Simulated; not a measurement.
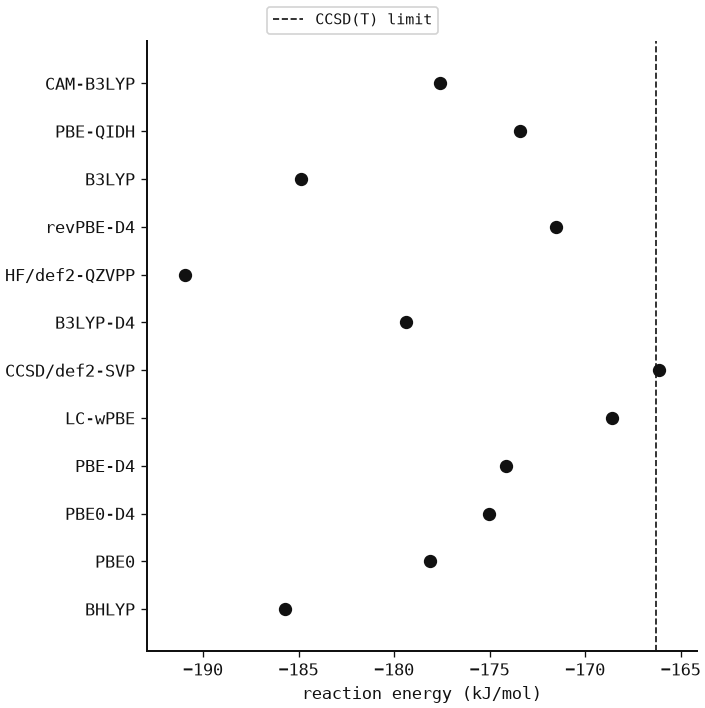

Electronic reaction energy of C₂H₆GeO (C[CH2][Ge][OH]) [singlet] + HBr (Br) → GeHOBr ([OH][Ge][Br]) [singlet] + C₂H₆ (CC) (SMILES in brackets) at several levels (functionals in def2-TZVPP unless a basis is named), isolated molecules at PBE0-D4 triple-zeta geometries, minima by their frequencies, no zero-point or thermal terms. The line is frozen-core CCSD(T) at the basis limit (MP2 extrapolated from triple and quadruple zeta, plus CCSD(T) less MP2 in a smaller set). PBE-QIDH holds a correlation term that converges slowly with the basis, so part of the distance to the limit is basis error. No dispersion term is added to CAM-B3LYP, PBE-QIDH, B3LYP, LC-wPBE, PBE0 and BHLYP. The distance of CCSD/def2-SVP to the limit includes basis error.

> Which level comes closest to the line (CCSD(T) limit), and which misses most?

Closest CCSD/def2-SVP (−166.1 kJ/mol), against −166.3 kJ/mol; farthest HF/def2-QZVPP (−191.0 kJ/mol).

> What range do the values span, the line included?

From −191.0 kJ/mol (HF/def2-QZVPP) to −166.1 kJ/mol (CCSD/def2-SVP).

Known limits of this run: no scalar relativity up to krypton; outer-core shells are correlated without core-valence functions, which makes the correlated values less sure; one conformer of each flexible molecule.
